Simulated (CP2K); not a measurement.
**GeH3SF (SMILES [F][GeH2][SH]): GFN2-xTB**

Aim: the energy change on altering one bond length of GeH3SF at GFN2-xTB, from 2 runs. 

Program for the calculation: CP2K 2026.2.

1 further run of the same task is left out (it didn't finish).

## 1. The molecule

The species is GeH3SF (6 atoms), meant as a singlet with charge 0. SMILES: `[F][GeH2][SH]`. The shape is that of a PBE0-D4/def2-TZVP optimisation. This is one conformer, not always the lowest.

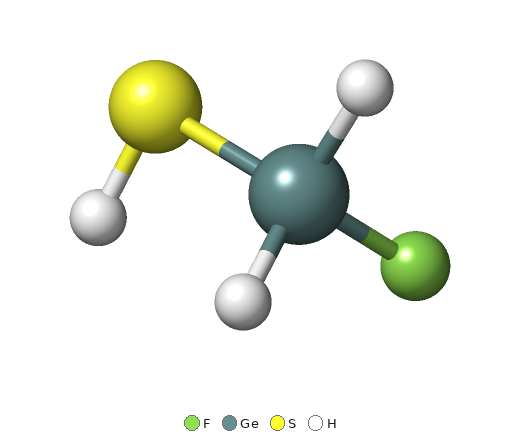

Viewed from a chosen angle; fluorine green, germanium teal, sulfur yellow, hydrogen white.

## 2. A single-point energy at GFN2-xTB

job.inp reads:

```
&GLOBAL
  PROJECT_NAME job
  RUN_TYPE ENERGY
  PRINT_LEVEL MEDIUM
&END GLOBAL

&FORCE_EVAL
  METHOD QS
  &DFT
    CHARGE 0
    MULTIPLICITY 1
    &QS
      METHOD XTB
      EPS_DEFAULT 1.0E-10
      &XTB
        GFN_TYPE TBLITE
        &TBLITE
          METHOD GFN2
        &END TBLITE
        CHECK_ATOMIC_CHARGES F
      &END XTB
    &END QS
    &POISSON
      PERIODIC NONE
      POISSON_SOLVER ANALYTIC
    &END POISSON
    # self-consistent field
    &SCF
      SCF_GUESS ATOMIC
      EPS_SCF 1.0E-07
      MAX_SCF 150
      ADDED_MOS 2
      &DIAGONALIZATION
        ALGORITHM STANDARD
      &END DIAGONALIZATION
      &MIXING
        METHOD DIRECT_P_MIXING
        ALPHA 0.4
      &END MIXING
    &END SCF
    &PRINT
      &MOMENTS
        PERIODIC F
        REFERENCE COM
        MAX_MOMENT 1
      &END MOMENTS
      &MO ON
        ENERGIES T
        OCCUPATION_NUMBERS T
        NDIGITS 6
        &EACH
          QS_SCF 0
        &END EACH
        ADD_LAST NUMERIC
      &END MO
      &HIRSHFELD OFF
      &END HIRSHFELD
    &END PRINT
  &END DFT
  &SUBSYS
    &CELL
      ABC [angstrom] 19.1 18.6 19.1
      PERIODIC NONE
    &END CELL
    &COORD
      F      7.989800     9.542550     9.783650
      Ge     9.560000     9.442950     9.038850
      S     11.110200     9.809950    10.555750
      H      9.640800     8.023350     8.469150
      H      9.627000    10.576650     8.013750
      H     11.015200     8.579550    11.086250
    &END COORD
  &END SUBSYS
&END FORCE_EVAL
```

Run with:

```bash
OMP_NUM_THREADS=1 cp2k.psmp -i job.inp -o job.out
```

The program printed:

```text
CP2K| version string:                                       CP2K version 2026.2
[...]
 GLOBAL| Method name                                                        CP2K
[...]
 GLOBAL| Run type                                                         ENERGY
[...]
                             - Atoms:                                          6
[...]
                             - Spherical basis functions:                     25
[...]
 Number of electrons:                                                         20
[...]
  *** SCF run converged in    17 steps ***
[...]
  Fermi energy:                                                -0.24693119482934
[...]
 TB_DIPOLE| Moment [Debye]          1.39088189      -1.31041120      -1.08223532
 TB_DIPOLE| Derivative [a.u.]       0.00000000       0.00000000       0.00000000
[...]
 ENERGY| Total FORCE_EVAL ( QS ) energy [hartree]            -11.501412289627352
[...]
```

It took 0.49 s on 1 thread of Arm Neoverse N1, shared host; peak memory 0.14 GiB.

## 3. The distorted shape

molecule.inp reads:

```
&FORCE_EVAL
  METHOD QUICKSTEP
  &DFT
    CHARGE 0
    MULTIPLICITY 1
    &QS
      METHOD XTB
      EPS_DEFAULT 1.0E-10
      &XTB
        GFN_TYPE TBLITE
        &TBLITE
          METHOD GFN2
        &END TBLITE
        CHECK_ATOMIC_CHARGES F
      &END XTB
    &END QS
    &POISSON
      PERIODIC NONE
      POISSON_SOLVER ANALYTIC
    &END POISSON
    &SCF
      SCF_GUESS ATOMIC
      EPS_SCF 1.0E-07
      MAX_SCF 150
      ADDED_MOS 2
      &DIAGONALIZATION
        ALGORITHM STANDARD
      &END DIAGONALIZATION
      &MIXING
        METHOD DIRECT_P_MIXING
        ALPHA 0.4
      &END MIXING
    &END SCF
    &PRINT
      &MOMENTS
        PERIODIC F
        REFERENCE COM
        MAX_MOMENT 1
      &END MOMENTS
      &MO ON
        ENERGIES T
        OCCUPATION_NUMBERS T
        NDIGITS 6
        &EACH
          QS_SCF 0
        &END EACH
        ADD_LAST NUMERIC
      &END MO
      &HIRSHFELD OFF
      &END HIRSHFELD
    &END PRINT
  &END DFT
  &SUBSYS
    &CELL
      ABC [angstrom] 19.1 18.6 19.1
      PERIODIC NONE
    &END CELL
    &COORD
      F      7.989800     9.542550     9.757122
      Ge     9.560000     9.442950     9.012322
      S     11.110200     9.809950    10.529222
      H      9.640800     8.023350     8.442622
      H      9.627000    10.576650     7.987222
      H     11.005699     8.456494    11.112779
    &END COORD
  &END SUBSYS
&END FORCE_EVAL

&GLOBAL
  PROJECT molecule
  RUN_TYPE ENERGY
  PRINT_LEVEL MEDIUM
&END GLOBAL
```

Run with:

```bash
OMP_NUM_THREADS=1 cp2k.psmp -i molecule.inp > molecule.out 2>&1
```

The program printed:

```text
CP2K| version string:                                       CP2K version 2026.2
[...]
 GLOBAL| Method name                                                        CP2K
[...]
 GLOBAL| Run type                                                         ENERGY
[...]
                             - Atoms:                                          6
[...]
                             - Spherical basis functions:                     25
[...]
 Number of electrons:                                                         20
[...]
  *** SCF run converged in    16 steps ***
[...]
  Fermi energy:                                                -0.26229456956079
[...]
 TB_DIPOLE| Moment [Debye]          1.46119417      -1.23934216      -1.04823725
 TB_DIPOLE| Derivative [a.u.]       0.00000000       0.00000000       0.00000000
[...]
 ENERGY| Total FORCE_EVAL ( QS ) energy [hartree]            -11.495297533132046
[...]
```

It took 0.49 s on 1 thread of Arm Neoverse N1, shared host; peak memory 0.14 GiB.

## 4. What came out

Level: GFN2-xTB.

| quantity | value |
| --- | --- |
| first shape: total energy | -11.50141 Eh |
| first shape: dipole moment (from atomic charges alone) | 2.20 D |
| first shape: HOMO energy | -11.05 eV |
| first shape: LUMO energy | -5.82 eV |
| first shape: HOMO–LUMO gap | 5.22 eV |
| distorted shape: total energy | -11.49530 Eh |
| distorted shape: dipole moment (from atomic charges alone) | 2.18 D |
| distorted shape: HOMO energy | -11.00 eV |
| distorted shape: LUMO energy | -6.24 eV |
| distorted shape: HOMO–LUMO gap | 4.76 eV |
| energy change with the S3–H6 bond stretched from 1.343 to 1.478 Å | 0.166 eV |

With the S3–H6 bond stretched from 1.343 to 1.478 Å the energy rises by 0.17 eV (3.8 kcal/mol). The first shape isn't relaxed at this level, so the change isn't measured from a minimum. The dipole (first shape) comes from point charges on the atoms alone, without atomic dipoles, so it is partial. The dipole (distorted shape) comes from point charges on the atoms alone, without atomic dipoles, so it is partial.
